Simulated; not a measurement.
The Am²⁹⁺ ion in the configuration [Kr] 4d10 4f14 5s2 5p4 (5p1/2: 2, 5p3/2: 2). Theory: Dirac Kohn-Sham, PBE, spin-unpolarised, spherical densities, point nucleus (computed with the in-house radial solver).

```
Z 95
configuration [Kr] 4d10 4f14 5s2 5p4
relativity Dirac
functional pbe,pbe
spin unpolarised
j_filling energy
nucleus point
c 137.035999084
```

Wanted: the number of electrons inside radius r (solid) and the radial density 4πr²ρ (dashed).

The count levels off at 66 electrons. Half of them lie within 0.225 bohr, 90 % within 0.520 bohr and 99 % within 0.857 bohr. The radial density has minima at 0.0172, 0.0709 and 0.202 bohr, where the count stands at 2.1, 10.8 and 30.4; these part the shells that the density resolves.

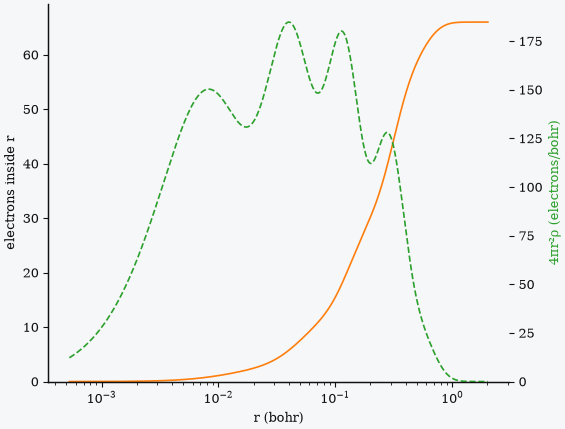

The run behind this took 0.15 s of wall time on one thread (processor not recorded).
